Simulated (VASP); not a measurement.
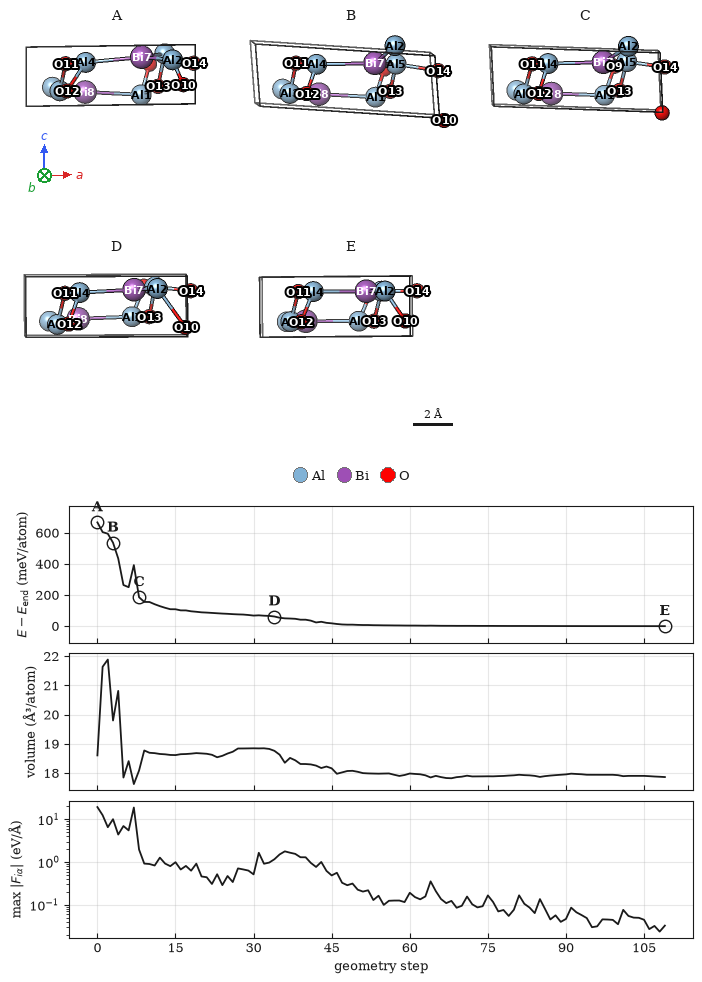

Frames of a relaxation of solid Al3BiO3 (a generated structure, set up in P1), marked on the history of the run. The picture is a ball-and-stick view of the cell of the calculation, seen along the b axis.

The run lets cell and atoms move.

All numbers below come from Kohn-Sham DFT of a periodic cell, PBE, VASP PAW PBE potentials, recommended in VASP.

Input file:
```
ALGO = Fast ; EDIFF = 1E-5
EDIFFG = -0.03 ; ENCUT = 520
GGA = PE ; IBRION = 2
ISIF = 3 ; ISMEAR = 0
ISYM = 0 ; KPAR = 4
LASPH = T ; LCHARG = F
LREAL = Auto ; LWAVE = F
NELM = 80 ; NSW = 110
PREC = Normal ; SIGMA = 0.15
```

Command:
```bash
cat potpaw_PBE.64/Al/POTCAR potpaw_PBE.64/Bi_d/POTCAR potpaw_PBE.64/O/POTCAR > POTCAR
mpirun -np 4 vasp_std > vasp.out
```

Q: What happens along the run?

A: The relaxation stopped without meeting its thresholds, so the last structure isn't shown to be converged. The atom that moves furthest relative to the cell is an Al atom (0.54 Å roughly along [1 3 −3]). By element the largest moves are Al 0.54 Å, O 0.46 Å, Bi 0.43 Å. The drawn cell changes as follows: a 10.074 → 9.358 Å (−7.1 %), b 9.877 → 10.449 Å (+5.8 %), c 3.037 → 3.083 Å (+1.5 %), α 90.2° → 90.1°, β 89.2° → 90.0°, γ 120.4° → 123.9°; the volume changes by −4.0 %. Some distances before and after: Al–O 2.492 → 1.855 Å, Al–O 2.364 → 1.826 Å, Al–O 1.389 → 1.855 Å, Al–O 2.139 → 1.829 Å. New near contacts form, among them: Al–O (2.36 → 1.83 Å). Among the angles between lasting bonds that change: Bi–Al–O 140.0° → 104.0°, Al–Bi–Al 111.9° → 144.9°, Al–O–Al 154.0° → 123.5°. The space group stays P1 (No. 1). The energy falls by 667 meV per atom in 109 geometry steps. Largest force component: 19 eV/Å at the start, 0.033 eV/Å at the end. The pressure goes from 9.59 to 0.08 GPa. From step 0 to 3: an O atom moves most (1.62 Å), volume +6.4 %, energy −130 meV per atom. From step 3 to 8: an O atom moves most (0.31 Å), volume −8.6 %, energy −351 meV per atom. From step 8 to 34: an Al atom moves most (0.90 Å), volume +3.7 %, energy −124 meV per atom. From step 34 to 109: an O atom moves most (0.45 Å), volume −4.8 %, energy −62.1 meV per atom.

The PBE cell relaxation behind this (14 atoms in its input) lasted 38 min of wall time on 4 MPI ranks of Intel Xeon 6975P-C (Granite Rapids). The host was shared, so the time is rough.
